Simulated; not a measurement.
**BH5OSi2: density, localisation and related maps**

The calculation's input:

```
crystal:
  periodic: [false, false, false]
  atoms:
    - { symbol: Si, position_ang: [0.1071, 1.2721, -1.1392] }
    - { symbol: B, position_ang: [-0.3267, -0.3849, -0.2994] }
    - { symbol: O, position_ang: [-1.2832, -1.2092, 0.4677] }
    - { symbol: Si, position_ang: [0.2569, -1.4269, 1.3106] }
    - { symbol: H, position_ang: [1.4521, 1.3157, -1.6438] }
    - { symbol: H, position_ang: [-0.1332, 2.4189, -0.1798] }
    - { symbol: H, position_ang: [-0.8251, 1.5112, -2.2855] }
    - { symbol: H, position_ang: [0.1374, -0.7643, 2.6206] }
    - { symbol: H, position_ang: [0.7032, -2.7789, 1.1317] }
basis:
  gaussian: { orbitals: "6-31G*" }
hamiltonian:
  xc: pbe0
  dispersion: d4
relax:
  f_tol: 0.02
  max_steps: 50
output:
  orbitals: {}
```

Run with:

```sh
dft run input.yaml --threads 1 --pin off --max-ram 2048MiB --backend cpu --events-out ev --progress --plain --runs-dir out
```

The fields are those of the relaxed geometry.

These are results of an electronic-structure code, RKS PBE0-D4/6-31G*, not measurements.

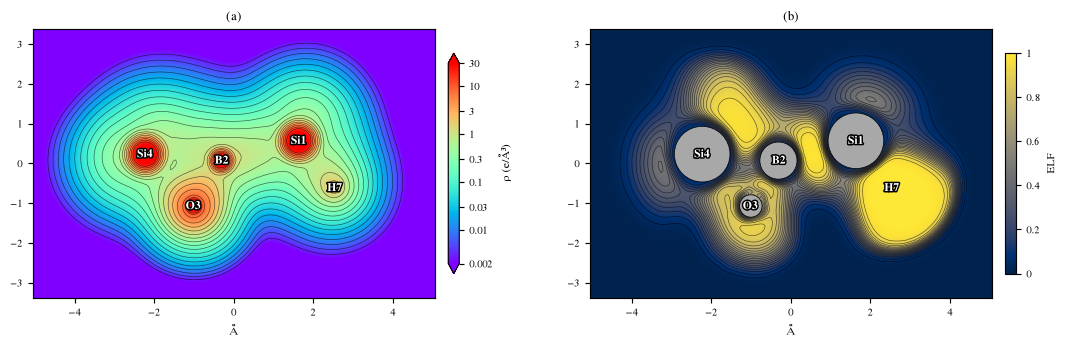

Figure 1. (a) total electron density; (b) ELF on the plane of atoms B2, Si1 and H7. Grey discs cover the atomic cores in the ELF map.

**Read the bonding off the picture.**

The section cuts through Si, B, O and H sites. B–O (1.34 Å): ρ is about 2.3 e/Å³ halfway; the ELF peaks at about 0.90 between the atoms; a shared but strongly polarised pair. Si–O (1.79 Å): the density is about 0.85 e/Å³ at the midpoint; the ELF peaks at about 0.80 between the atoms; a polar covalent bond. Si–B (1.92 Å): ρ at the midpoint is about 0.71 e/Å³; the ELF peaks at about 0.70 between the atoms. Si–H (1.49 Å): ρ at the midpoint is about 0.77 e/Å³; the ELF climbs to about 1 towards the hydrogen, as it does in any bond to H. Si–B (2.01 Å): ρ is about 0.78 e/Å³ halfway; the ELF peaks at about 1 between the atoms: a covalent bond. The ELF also peaks beside O3, away from the bonds: lone-pair regions.

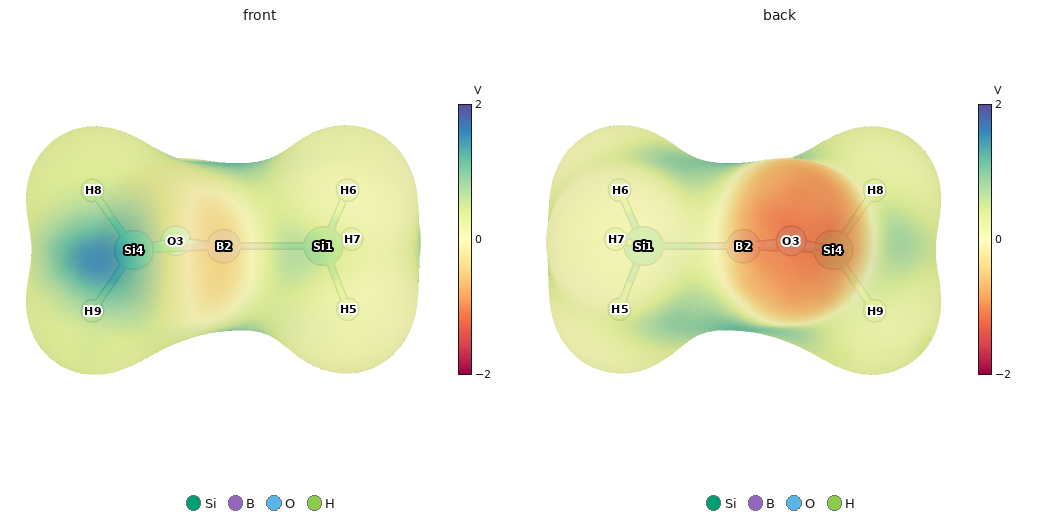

Figure 2. The electrostatic potential painted on the density surface at 0.002 e/bohr³, seen from the front and from behind; red is negative and blue positive.

**Where is the surface potential most negative and most positive?**

The most negative region (about −1.2 V) lies over O3, the most positive (about +1.5 V) over Si4. O3 is a likely acceptor of a hydrogen bond.

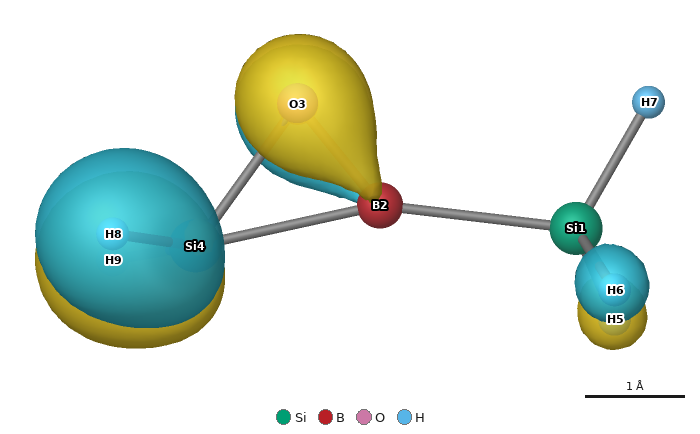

Figure 3. The HOMO−1 at ±0.15 Å⁻³ᐟ² (yellow and cyan are the two phases), seen from one side.

**What is the character of this orbital?**

Its weight (Hirshfeld) is mainly on Si4 (about 25 %), O3 (about 25 %), H8 (about 20 %) and H9 (about 20 %). Its energy is −9.47 eV.

The PBE0-D4/6-31G* relaxation behind this (9 atoms in its input) took 57 s on one thread of Arm Neoverse V1, with a peak memory of 0.15 GiB. The host was shared, so the time is rough. The program was a development build.
